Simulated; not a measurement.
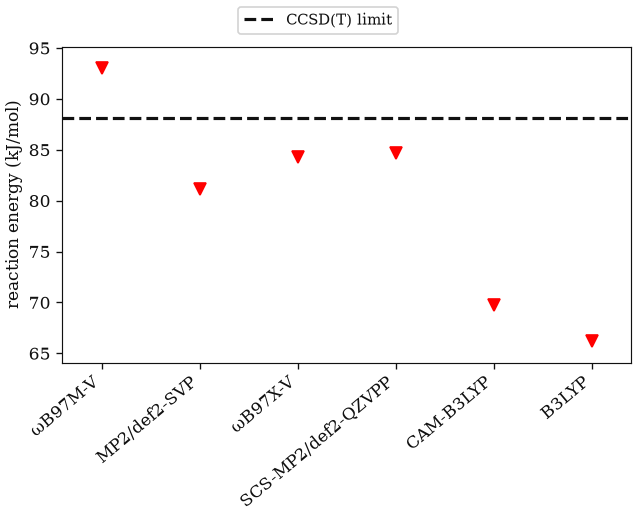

Electronic reaction energy of BSi₃H₈Cl (B[SiH2][SiH2][SiH2]Cl) + H₂ ([H][H]) → BSi₃H₉ (B[SiH2][SiH2][SiH3]) + HCl (Cl) (SMILES in brackets) at several levels (functionals in def2-TZVPP unless a basis is named), isolated molecules at PBE0-D4 triple-zeta geometries, minima by their frequencies, no zero-point or thermal terms. The line is frozen-core CCSD(T) at the basis limit (MP2 extrapolated from triple and quadruple zeta, plus CCSD(T) less MP2 in a smaller set). No dispersion term is added to CAM-B3LYP and B3LYP. The distance of MP2/def2-SVP and SCS-MP2/def2-QZVPP to the limit includes basis error. The limit lies 7.7 kJ/mol from CCSD(T)/def2-TZVPP, so the line itself is uncertain by a part of that.

**What range do the values span, the line included?**

From 66.2 kJ/mol (B3LYP) to 93.0 kJ/mol (ωB97M-V).

**Which level comes closest to the line (CCSD(T) limit), and which misses most?**

Closest SCS-MP2/def2-QZVPP (84.7 kJ/mol), against 88.2 kJ/mol; farthest B3LYP (66.2 kJ/mol).

Caveats: one conformer of each flexible molecule.
